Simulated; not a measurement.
# Relaxation around N on the P site in GaP

N on the P site in GaP, a crystal with space group F4̄3m: neutral, in a supercell of 64 atoms. The atoms were relaxed with r²SCAN.

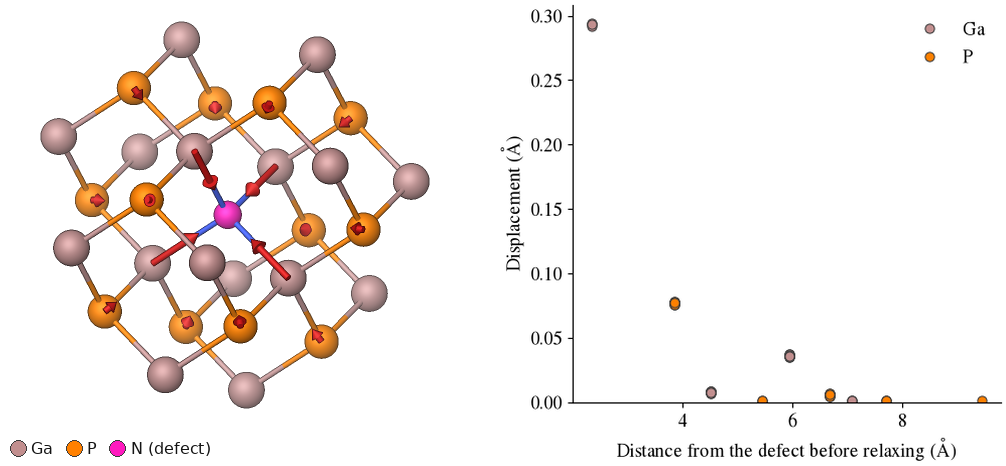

Left: the surroundings of the defect before relaxing, with arrows 5 times as long as the displacements. Right: how far each other atom moves.

The nearest neighbours of the N atom are four Ga. Their distance from it shrinks from 2.36 to 2.07 Å on average. The largest displacement of another atom is 0.29 Å; beyond 5.5 Å, half the shortest distance between a defect and its periodic image, no atom moves by more than 0.04 Å.

Cost of the run (relaxation of atoms, r2SCAN, Ga32P31N, 64 atoms, k-mesh 1×1×1, cutoff 500 eV): 96 s of wall time on 4 threads of Arm Neoverse V2, shared host.
